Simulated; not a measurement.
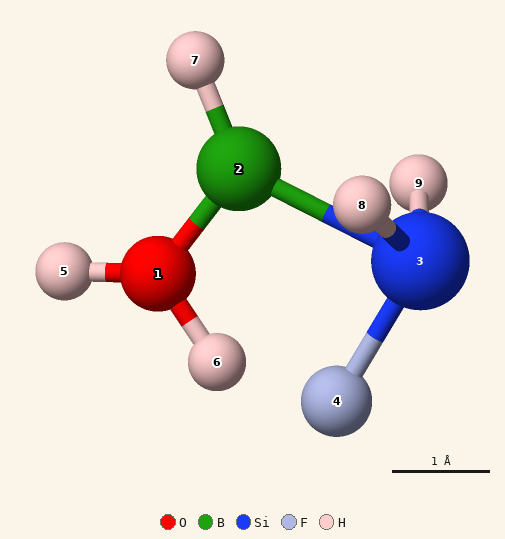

The structure as given in the input (ball-and-stick view, seen at a tilt; atoms are numbered from 1 in the order of the input).

## Molecular dynamics, with input and output: BSiH₅OF (charge +1) (part 1 of 5)

System: BSiH₅OF, charge +1.
Method: RKS LDA/def2-SVP.

It belongs to a series of runs on one base structure; here: dynamics from the highest image of the converged band. Figures and captions count atoms from 1; the log counts them from 0 in places.

### Output
```
Engine: dft, x86_64-unknown-linux-gnu
Functional definition: SPW92
  exchange = slater_x
  correlation = pw_c
931 factors; their error is unknown
mean field evaluation 1: about -13298.0598 eV, gradient 8.7e1 eV
mean field evaluation 2: about -13242.2137 eV, gradient 1.9e2 eV
mean field evaluation 4: about -13311.6569 eV, gradient 1.5e1 eV
mean field evaluation 8: about -13312.3056 eV, gradient 2.3e-1 eV
mean field evaluation 16: about -13312.2525 eV, gradient 1.3e-4 eV
mean field -13312.25254249 eV, -489.2162575675 hartree, gradient 3.6e-5 eV, S^2 0.000000; 0 other end points of the search recorded, 0 dependent functions left out
the calculation of the forces begins
reference -13312.25257323 eV, -489.2162586974 hartree; 20, 20 occupied and 65, 65 virtual orbitals, 931 factors
md step     0: t =     0.00 fs  T =   300.0 K  F+E_penalty+E_count = -13312.25254249 eV  E_kin = 0.271446 eV  conserved = -13311.98109649 eV  (27 SCF iters)
these checks for a lower state are left out or cut short: starts, cluster_reference, orbital_swaps, neighbouring_geometries, increment
931 factors; their error is unknown
mean field -13312.24436665 eV, -489.2159571109 hartree, gradient 2.6e-5 eV, S^2 0.000000; 0 other end points of the search recorded, 0 dependent functions left out
the calculation of the forces begins
reference -13312.24439736 eV, -489.2159582398 hartree; 20, 20 occupied and 65, 65 virtual orbitals, 931 factors
md step     1: t =     0.50 fs  T =   291.2 K  F+E_penalty+E_count = -13312.24436665 eV  E_kin = 0.263470 eV  conserved = -13311.98089626 eV  (29 SCF iters)
[... from here on the SCF iterations and repeated set-up lines of each step are left out, up to the last step ...]
md step     2: t =     1.00 fs  T =   267.2 K  F+E_penalty+E_count = -13312.22227429 eV  E_kin = 0.241755 eV  conserved = -13311.98051928 eV  (29 SCF iters)
md step     3: t =     1.50 fs  T =   234.2 K  F+E_penalty+E_count = -13312.19195139 eV  E_kin = 0.211867 eV  conserved = -13311.98008439 eV  (30 SCF iters)
md step     4: t =     2.00 fs  T =   199.4 K  F+E_penalty+E_count = -13312.16010183 eV  E_kin = 0.180402 eV  conserved = -13311.97969941 eV  (30 SCF iters)
md step     5: t =     2.50 fs  T =   169.4 K  F+E_penalty+E_count = -13312.13271636 eV  E_kin = 0.153270 eV  conserved = -13311.97944587 eV  (30 SCF iters)
md step     6: t =     3.00 fs  T =   148.5 K  F+E_penalty+E_count = -13312.11376136 eV  E_kin = 0.134394 eV  conserved = -13311.97936773 eV  (30 SCF iters)
md step     7: t =     3.50 fs  T =   138.2 K  F+E_penalty+E_count = -13312.10446770 eV  E_kin = 0.125002 eV  conserved = -13311.97946573 eV  (30 SCF iters)
md step     8: t =     4.00 fs  T =   136.6 K  F+E_penalty+E_count = -13312.10332674 eV  E_kin = 0.123633 eV  conserved = -13311.97969368 eV  (30 SCF iters)
md step     9: t =     4.50 fs  T =   140.2 K  F+E_penalty+E_count = -13312.10683730 eV  E_kin = 0.126874 eV  conserved = -13311.97996342 eV  (30 SCF iters)
md step    10: t =     5.00 fs  T =   144.5 K  F+E_penalty+E_count = -13312.11090285 eV  E_kin = 0.130738 eV  conserved = -13311.98016503 eV  (29 SCF iters)
md step    11: t =     5.50 fs  T =   146.2 K  F+E_penalty+E_count = -13312.11252981 eV  E_kin = 0.132320 eV  conserved = -13311.98020953 eV  (30 SCF iters)
md step    12: t =     6.00 fs  T =   144.9 K  F+E_penalty+E_count = -13312.11115270 eV  E_kin = 0.131068 eV  conserved = -13311.98008494 eV  (30 SCF iters)
md step    13: t =     6.50 fs  T =   142.4 K  F+E_penalty+E_count = -13312.10874871 eV  E_kin = 0.128860 eV  conserved = -13311.97988895 eV  (30 SCF iters)
md step    14: t =     7.00 fs  T =   142.1 K  F+E_penalty+E_count = -13312.10832032 eV  E_kin = 0.128536 eV  conserved = -13311.97978445 eV  (30 SCF iters)
md step    15: t =     7.50 fs  T =   145.4 K  F+E_penalty+E_count = -13312.11145803 eV  E_kin = 0.131574 eV  conserved = -13311.97988370 eV  (30 SCF iters)
md step    16: t =     8.00 fs  T =   150.9 K  F+E_penalty+E_count = -13312.11670065 eV  E_kin = 0.136549 eV  conserved = -13311.98015120 eV  (30 SCF iters)
md step    17: t =     8.50 fs  T =   154.3 K  F+E_penalty+E_count = -13312.12005439 eV  E_kin = 0.139624 eV  conserved = -13311.98043044 eV  (30 SCF iters)
md step    18: t =     9.00 fs  T =   151.1 K  F+E_penalty+E_count = -13312.11731695 eV  E_kin = 0.136756 eV  conserved = -13311.98056115 eV  (28 SCF iters)
md step    19: t =     9.50 fs  T =   139.3 K  F+E_penalty+E_count = -13312.10652188 eV  E_kin = 0.126050 eV  conserved = -13311.98047213 eV  (30 SCF iters)
md step    20: t =    10.00 fs  T =   120.3 K  F+E_penalty+E_count = -13312.08906699 eV  E_kin = 0.108869 eV  conserved = -13311.98019769 eV  (30 SCF iters)
md step    21: t =    10.50 fs  T =    98.8 K  F+E_penalty+E_count = -13312.06923562 eV  E_kin = 0.089397 eV  conserved = -13311.97983819 eV  (30 SCF iters)
md step    22: t =    11.00 fs  T =    80.9 K  F+E_penalty+E_count = -13312.05267167 eV  E_kin = 0.073162 eV  conserved = -13311.97950973 eV  (30 SCF iters)
md step    23: t =    11.50 fs  T =    72.1 K  F+E_penalty+E_count = -13312.04454836 eV  E_kin = 0.065236 eV  conserved = -13311.97931254 eV  (31 SCF iters)
md step    24: t =    12.00 fs  T =    75.9 K  F+E_penalty+E_count = -13312.04798197 eV  E_kin = 0.068675 eV  conserved = -13311.97930722 eV  (30 SCF iters)
md step    25: t =    12.50 fs  T =    92.4 K  F+E_penalty+E_count = -13312.06307303 eV  E_kin = 0.083572 eV  conserved = -13311.97950078 eV  (30 SCF iters)
md step    26: t =    13.00 fs  T =   118.2 K  F+E_penalty+E_count = -13312.08680053 eV  E_kin = 0.106957 eV  conserved = -13311.97984318 eV  (30 SCF iters)
md step    27: t =    13.50 fs  T =   147.6 K  F+E_penalty+E_count = -13312.11381781 eV  E_kin = 0.133581 eV  conserved = -13311.98023693 eV  (30 SCF iters)
md step    28: t =    14.00 fs  T =   174.0 K  F+E_penalty+E_count = -13312.13798567 eV  E_kin = 0.157424 eV  conserved = -13311.98056158 eV  (30 SCF iters)
md step    29: t =    14.50 fs  T =   191.8 K  F+E_penalty+E_count = -13312.15426253 eV  E_kin = 0.173555 eV  conserved = -13311.98070763 eV  (30 SCF iters)
md step    30: t =    15.00 fs  T =   198.7 K  F+E_penalty+E_count = -13312.16038900 eV  E_kin = 0.179766 eV  conserved = -13311.98062285 eV  (30 SCF iters)
md step    31: t =    15.50 fs  T =   195.9 K  F+E_penalty+E_count = -13312.15764708 eV  E_kin = 0.177293 eV  conserved = -13311.98035442 eV  (30 SCF iters)
md step    32: t =    16.00 fs  T =   187.9 K  F+E_penalty+E_count = -13312.15008041 eV  E_kin = 0.170029 eV  conserved = -13311.98005181 eV  (30 SCF iters)
md step    33: t =    16.50 fs  T =   179.4 K  F+E_penalty+E_count = -13312.14222788 eV  E_kin = 0.162344 eV  conserved = -13311.97988356 eV  (30 SCF iters)
md step    34: t =    17.00 fs  T =   173.1 K  F+E_penalty+E_count = -13312.13658411 eV  E_kin = 0.156660 eV  conserved = -13311.97992378 eV  (30 SCF iters)
md step    35: t =    17.50 fs  T =   168.4 K  F+E_penalty+E_count = -13312.13250454 eV  E_kin = 0.152409 eV  conserved = -13311.98009549 eV  (30 SCF iters)
md step    36: t =    18.00 fs  T =   162.6 K  F+E_penalty+E_count = -13312.12732761 eV  E_kin = 0.147086 eV  conserved = -13311.98024182 eV  (30 SCF iters)
md step    37: t =    18.50 fs  T =   153.0 K  F+E_penalty+E_count = -13312.11870834 eV  E_kin = 0.138461 eV  conserved = -13311.98024693 eV  (28 SCF iters)
md step    38: t =    19.00 fs  T =   139.6 K  F+E_penalty+E_count = -13312.10641392 eV  E_kin = 0.126318 eV  conserved = -13311.98009614 eV  (30 SCF iters)
md step    39: t =    19.50 fs  T =   124.6 K  F+E_penalty+E_count = -13312.09262553 eV  E_kin = 0.112770 eV  conserved = -13311.97985525 eV  (30 SCF iters)
md step    40: t =    20.00 fs  T =   112.0 K  F+E_penalty+E_count = -13312.08098601 eV  E_kin = 0.101370 eV  conserved = -13311.97961620 eV  (29 SCF iters)
md step    41: t =    20.50 fs  T =   105.8 K  F+E_penalty+E_count = -13312.07518410 eV  E_kin = 0.095728 eV  conserved = -13311.97945617 eV  (31 SCF iters)
md step    42: t =    21.00 fs  T =   108.6 K  F+E_penalty+E_count = -13312.07771952 eV  E_kin = 0.098298 eV  conserved = -13311.97942160 eV  (30 SCF iters)
md step    43: t =    21.50 fs  T =   121.1 K  F+E_penalty+E_count = -13312.08912980 eV  E_kin = 0.109601 eV  conserved = -13311.97952872 eV  (31 SCF iters)
md step    44: t =    22.00 fs  T =   141.4 K  F+E_penalty+E_count = -13312.10771351 eV  E_kin = 0.127947 eV  conserved = -13311.97976637 eV  (31 SCF iters)
md step    45: t =    22.50 fs  T =   165.4 K  F+E_penalty+E_count = -13312.12972379 eV  E_kin = 0.149629 eV  conserved = -13311.98009479 eV  (31 SCF iters)
md step    46: t =    23.00 fs  T =   187.4 K  F+E_penalty+E_count = -13312.15004096 eV  E_kin = 0.169599 eV  conserved = -13311.98044198 eV  (30 SCF iters)
md step    47: t =    23.50 fs  T =   201.8 K  F+E_penalty+E_count = -13312.16334636 eV  E_kin = 0.182636 eV  conserved = -13311.98070999 eV  (31 SCF iters)
md step    48: t =    24.00 fs  T =   204.3 K  F+E_penalty+E_count = -13312.16568280 eV  E_kin = 0.184887 eV  conserved = -13311.98079552 eV  (31 SCF iters)
md step    49: t =    24.50 fs  T =   193.8 K  F+E_penalty+E_count = -13312.15600740 eV  E_kin = 0.175364 eV  conserved = -13311.98064336 eV  (31 SCF iters)
md step    50: t =    25.00 fs  T =   173.2 K  F+E_penalty+E_count = -13312.13697479 eV  E_kin = 0.156682 eV  conserved = -13311.98029283 eV  (31 SCF iters)
md step    51: t =    25.50 fs  T =   148.5 K  F+E_penalty+E_count = -13312.11424794 eV  E_kin = 0.134366 eV  conserved = -13311.97988174 eV  (31 SCF iters)
md step    52: t =    26.00 fs  T =   126.9 K  F+E_penalty+E_count = -13312.09435697 eV  E_kin = 0.114784 eV  conserved = -13311.97957281 eV  (31 SCF iters)
md step    53: t =    26.50 fs  T =   113.6 K  F+E_penalty+E_count = -13312.08223165 eV  E_kin = 0.102781 eV  conserved = -13311.97945072 eV  (30 SCF iters)
md step    54: t =    27.00 fs  T =   111.0 K  F+E_penalty+E_count = -13312.07989092 eV  E_kin = 0.100402 eV  conserved = -13311.97948868 eV  (29 SCF iters)
md step    55: t =    27.50 fs  T =   118.5 K  F+E_penalty+E_count = -13312.08679166 eV  E_kin = 0.107186 eV  conserved = -13311.97960595 eV  (29 SCF iters)
md step    56: t =    28.00 fs  T =   134.1 K  F+E_penalty+E_count = -13312.10103629 eV  E_kin = 0.121295 eV  conserved = -13311.97974085 eV  (28 SCF iters)
md step    57: t =    28.50 fs  T =   155.3 K  F+E_penalty+E_count = -13312.12036676 eV  E_kin = 0.140495 eV  conserved = -13311.97987169 eV  (28 SCF iters)
md step    58: t =    29.00 fs  T =   179.7 K  F+E_penalty+E_count = -13312.14257750 eV  E_kin = 0.162584 eV  conserved = -13311.97999366 eV  (29 SCF iters)
md step    59: t =    29.50 fs  T =   205.0 K  F+E_penalty+E_count = -13312.16562790 eV  E_kin = 0.185530 eV  conserved = -13311.98009793 eV  (29 SCF iters)
md step    60: t =    30.00 fs  T =   229.4 K  F+E_penalty+E_count = -13312.18777049 eV  E_kin = 0.207601 eV  conserved = -13311.98016980 eV  (29 SCF iters)
md step    61: t =    30.50 fs  T =   251.5 K  F+E_penalty+E_count = -13312.20774061 eV  E_kin = 0.227539 eV  conserved = -13311.98020166 eV  (29 SCF iters)
md step    62: t =    31.00 fs  T =   270.4 K  F+E_penalty+E_count = -13312.22486541 eV  E_kin = 0.244668 eV  conserved = -13311.98019770 eV  (30 SCF iters)
md step    63: t =    31.50 fs  T =   286.1 K  F+E_penalty+E_count = -13312.23901211 eV  E_kin = 0.258842 eV  conserved = -13311.98017023 eV  (30 SCF iters)
md step    64: t =    32.00 fs  T =   298.8 K  F+E_penalty+E_count = -13312.25044396 eV  E_kin = 0.270319 eV  conserved = -13311.98012529 eV  (30 SCF iters)
md step    65: t =    32.50 fs  T =   309.2 K  F+E_penalty+E_count = -13312.25978597 eV  E_kin = 0.279738 eV  conserved = -13311.98004826 eV  (30 SCF iters)
md step    66: t =    33.00 fs  T =   318.7 K  F+E_penalty+E_count = -13312.26829839 eV  E_kin = 0.288397 eV  conserved = -13311.97990111 eV  (30 SCF iters)
md step    67: t =    33.50 fs  T =   330.3 K  F+E_penalty+E_count = -13312.27846321 eV  E_kin = 0.298819 eV  conserved = -13311.97964384 eV  (30 SCF iters)
md step    68: t =    34.00 fs  T =   348.4 K  F+E_penalty+E_count = -13312.29452837 eV  E_kin = 0.315247 eV  conserved = -13311.97928178 eV  (29 SCF iters)
md step    69: t =    34.50 fs  T =   379.5 K  F+E_penalty+E_count = -13312.32232354 eV  E_kin = 0.343419 eV  conserved = -13311.97890445 eV  (30 SCF iters)
md step    70: t =    35.00 fs  T =   430.1 K  F+E_penalty+E_count = -13312.36781954 eV  E_kin = 0.389155 eV  conserved = -13311.97866464 eV  (30 SCF iters)
md step    71: t =    35.50 fs  T =   504.1 K  F+E_penalty+E_count = -13312.43480772 eV  E_kin = 0.456124 eV  conserved = -13311.97868399 eV  (28 SCF iters)
md step    72: t =    36.00 fs  T =   601.4 K  F+E_penalty+E_count = -13312.52313073 eV  E_kin = 0.544181 eV  conserved = -13311.97894963 eV  (28 SCF iters)
md step    73: t =    36.50 fs  T =   717.9 K  F+E_penalty+E_count = -13312.62889039 eV  E_kin = 0.649568 eV  conserved = -13311.97932230 eV  (29 SCF iters)
md step    74: t =    37.00 fs  T =   847.6 K  F+E_penalty+E_count = -13312.74655995 eV  E_kin = 0.766916 eV  conserved = -13311.97964397 eV  (28 SCF iters)
md step    75: t =    37.50 fs  T =   985.4 K  F+E_penalty+E_count = -13312.87145355 eV  E_kin = 0.891613 eV  conserved = -13311.97984029 eV  (29 SCF iters)
md step    76: t =    38.00 fs  T =  1128.4 K  F+E_penalty+E_count = -13313.00096223 eV  E_kin = 1.021006 eV  conserved = -13311.97995659 eV  (28 SCF iters)
md step    77: t =    38.50 fs  T =  1275.3 K  F+E_penalty+E_count = -13313.13400649 eV  E_kin = 1.153881 eV  conserved = -13311.98012541 eV  (29 SCF iters)
md step    78: t =    39.00 fs  T =  1424.2 K  F+E_penalty+E_count = -13313.26913717 eV  E_kin = 1.288618 eV  conserved = -13311.98051912 eV  (28 SCF iters)
md step    79: t =    39.50 fs  T =  1570.1 K  F+E_penalty+E_count = -13313.40200908 eV  E_kin = 1.420697 eV  conserved = -13311.98131221 eV  (29 SCF iters)
md step    80: t =    40.00 fs  T =  1702.3 K  F+E_penalty+E_count = -13313.52288356 eV  E_kin = 1.540245 eV  conserved = -13311.98263842 eV  (28 SCF iters)
md step    81: t =    40.50 fs  T =  1801.9 K  F+E_penalty+E_count = -13313.61488863 eV  E_kin = 1.630370 eV  conserved = -13311.98451860 eV  (28 SCF iters)
md step    82: t =    41.00 fs  T =  1842.9 K  F+E_penalty+E_count = -13313.65421189 eV  E_kin = 1.667488 eV  conserved = -13311.98672423 eV  (28 SCF iters)
md step    83: t =    41.50 fs  T =  1796.6 K  F+E_penalty+E_count = -13313.61418637 eV  E_kin = 1.625581 eV  conserved = -13311.98860520 eV  (29 SCF iters)
md step    84: t =    42.00 fs  T =  1642.8 K  F+E_penalty+E_count = -13313.47550751 eV  E_kin = 1.486468 eV  conserved = -13311.98903989 eV  (29 SCF iters)
md step    85: t =    42.50 fs  T =  1387.8 K  F+E_penalty+E_count = -13313.24255280 eV  E_kin = 1.255688 eV  conserved = -13311.98686515 eV  (29 SCF iters)
md step    86: t =    43.00 fs  T =  1079.4 K  F+E_penalty+E_count = -13312.95870076 eV  E_kin = 0.976704 eV  conserved = -13311.98199676 eV  (30 SCF iters)
md step    87: t =    43.50 fs  T =   804.8 K  F+E_penalty+E_count = -13312.70463049 eV  E_kin = 0.728163 eV  conserved = -13311.97646745 eV  (29 SCF iters)
md step    88: t =    44.00 fs  T =   655.5 K  F+E_penalty+E_count = -13312.56668274 eV  E_kin = 0.593072 eV  conserved = -13311.97361107 eV  (30 SCF iters)
md step    89: t =    44.50 fs  T =   678.0 K  F+E_penalty+E_count = -13312.58872684 eV  E_kin = 0.613484 eV  conserved = -13311.97524291 eV  (29 SCF iters)
md step    90: t =    45.00 fs  T =   847.0 K  F+E_penalty+E_count = -13312.74638455 eV  E_kin = 0.766355 eV  conserved = -13311.98002944 eV  (30 SCF iters)
md step    91: t =    45.50 fs  T =  1084.0 K  F+E_penalty+E_count = -13312.96576104 eV  E_kin = 0.980786 eV  conserved = -13311.98497515 eV  (30 SCF iters)
md step    92: t =    46.00 fs  T =  1303.3 K  F+E_penalty+E_count = -13313.16705296 eV  E_kin = 1.179225 eV  conserved = -13311.98782747 eV  (28 SCF iters)
md step    93: t =    46.50 fs  T =  1448.8 K  F+E_penalty+E_count = -13313.29904675 eV  E_kin = 1.310918 eV  conserved = -13311.98812883 eV  (29 SCF iters)
md step    94: t =    47.00 fs  T =  1504.4 K  F+E_penalty+E_count = -13313.34800110 eV  E_kin = 1.361200 eV  conserved = -13311.98680067 eV  (29 SCF iters)
md step    95: t =    47.50 fs  T =  1481.7 K  F+E_penalty+E_count = -13313.32579846 eV  E_kin = 1.340712 eV  conserved = -13311.98508647 eV  (29 SCF iters)
md step    96: t =    48.00 fs  T =  1402.1 K  F+E_penalty+E_count = -13313.25236089 eV  E_kin = 1.268659 eV  conserved = -13311.98370204 eV  (29 SCF iters)
md step    97: t =    48.50 fs  T =  1284.3 K  F+E_penalty+E_count = -13313.14477273 eV  E_kin = 1.162066 eV  conserved = -13311.98270680 eV  (30 SCF iters)
md step    98: t =    49.00 fs  T =  1142.5 K  F+E_penalty+E_count = -13313.01563549 eV  E_kin = 1.033752 eV  conserved = -13311.98188326 eV  (30 SCF iters)
md step    99: t =    49.50 fs  T =   988.7 K  F+E_penalty+E_count = -13312.87569983 eV  E_kin = 0.894607 eV  conserved = -13311.98109306 eV  (31 SCF iters)
md step   100: t =    50.00 fs  T =   834.9 K  F+E_penalty+E_count = -13312.73575023 eV  E_kin = 0.755412 eV  conserved = -13311.98033786 eV  (31 SCF iters)
md step   101: t =    50.50 fs  T =   692.9 K  F+E_penalty+E_count = -13312.60657950 eV  E_kin = 0.626916 eV  conserved = -13311.97966335 eV  (30 SCF iters)
md step   102: t =    51.00 fs  T =   573.8 K  F+E_penalty+E_count = -13312.49825960 eV  E_kin = 0.519177 eV  conserved = -13311.97908276 eV  (30 SCF iters)
md step   103: t =    51.50 fs  T =   487.6 K  F+E_penalty+E_count = -13312.41980488 eV  E_kin = 0.441229 eV  conserved = -13311.97857619 eV  (30 SCF iters)
md step   104: t =    52.00 fs  T =   443.3 K  F+E_penalty+E_count = -13312.37927783 eV  E_kin = 0.401138 eV  conserved = -13311.97814022 eV  (30 SCF iters)
md step   105: t =    52.50 fs  T =   448.5 K  F+E_penalty+E_count = -13312.38362739 eV  E_kin = 0.405786 eV  conserved = -13311.97784170 eV  (30 SCF iters)
md step   106: t =    53.00 fs  T =   508.1 K  F+E_penalty+E_count = -13312.43751898 eV  E_kin = 0.459699 eV  conserved = -13311.97782025 eV  (30 SCF iters)
md step   107: t =    53.50 fs  T =   622.2 K  F+E_penalty+E_count = -13312.54117728 eV  E_kin = 0.562959 eV  conserved = -13311.97821794 eV  (30 SCF iters)
md step   108: t =    54.00 fs  T =   783.8 K  F+E_penalty+E_count = -13312.68830316 eV  E_kin = 0.709219 eV  conserved = -13311.97908452 eV  (29 SCF iters)
md step   109: t =    54.50 fs  T =   978.2 K  F+E_penalty+E_count = -13312.86546744 eV  E_kin = 0.885134 eV  conserved = -13311.98033360 eV  (29 SCF iters)
md step   110: t =    55.00 fs  T =  1184.6 K  F+E_penalty+E_count = -13313.05363179 eV  E_kin = 1.071865 eV  conserved = -13311.98176670 eV  (29 SCF iters)
md step   111: t =    55.50 fs  T =  1379.7 K  F+E_penalty+E_count = -13313.23145037 eV  E_kin = 1.248339 eV  conserved = -13311.98311163 eV  (29 SCF iters)
md step   112: t =    56.00 fs  T =  1542.4 K  F+E_penalty+E_count = -13313.37968711 eV  E_kin = 1.395623 eV  conserved = -13311.98406382 eV  (28 SCF iters)
md step   113: t =    56.50 fs  T =  1659.4 K  F+E_penalty+E_count = -13313.48584990 eV  E_kin = 1.501424 eV  conserved = -13311.98442559 eV  (28 SCF iters)
md step   114: t =    57.00 fs  T =  1726.8 K  F+E_penalty+E_count = -13313.54676690 eV  E_kin = 1.562404 eV  conserved = -13311.98436251 eV  (28 SCF iters)
md step   115: t =    57.50 fs  T =  1747.5 K  F+E_penalty+E_count = -13313.56563017 eV  E_kin = 1.581178 eV  conserved = -13311.98445203 eV  (28 SCF iters)
md step   116: t =    58.00 fs  T =  1722.2 K  F+E_penalty+E_count = -13313.54345164 eV  E_kin = 1.558299 eV  conserved = -13311.98515255 eV  (29 SCF iters)
md step   117: t =    58.50 fs  T =  1643.0 K  F+E_penalty+E_count = -13313.47270883 eV  E_kin = 1.486579 eV  conserved = -13311.98613017 eV  (28 SCF iters)
md step   118: t =    59.00 fs  T =  1498.4 K  F+E_penalty+E_count = -13313.34221293 eV  E_kin = 1.355791 eV  conserved = -13311.98642159 eV  (28 SCF iters)
md step   119: t =    59.50 fs  T =  1288.1 K  F+E_penalty+E_count = -13313.15084713 eV  E_kin = 1.165536 eV  conserved = -13311.98531123 eV  (29 SCF iters)
```

Cost: the LDA/def2-SVP dynamics run behind this (9 atoms in its input) took 2.9 min on 2 threads of Intel Xeon Platinum 8259CL (Skylake/Cascade Lake), with a peak memory of 0.13 GiB. Launch command: `dft run input.yaml --threads 2 --pin off --max-ram 3072MiB --backend cpu --events-out ev --progress --plain --runs-dir out`. The host was shared, and the program was a development build.
